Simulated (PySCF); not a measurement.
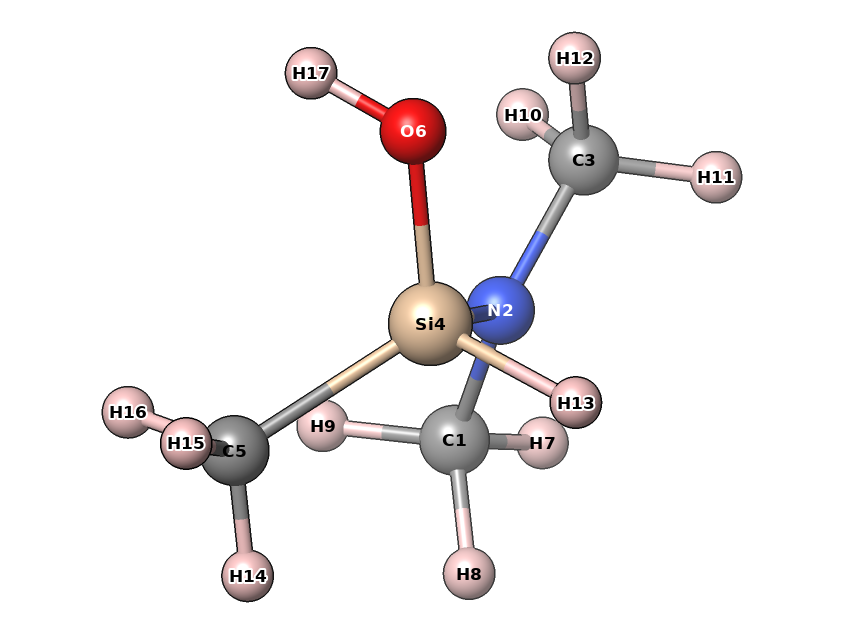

N2 lies behind Si4. The molecule seen a little off the Si4–N2 bond, Si4 in front. Atoms fade into the background with distance from the viewer. Geometry: a frame of a GFN2-xTB molecular-dynamics simulation, not a minimum.

What is the torsion angle O6–Si4–N2–C1? The sign is positive where the front bond must turn clockwise to cover the back bond.

−150°, anticlinal.

The PBE0/pcSseg-1 NMR shielding run behind this (17 atoms in its input) took 19 s on one thread of Intel Xeon Platinum 8488C, with a peak memory of 0.82 GiB. The host was shared with other jobs, which can slow a run.
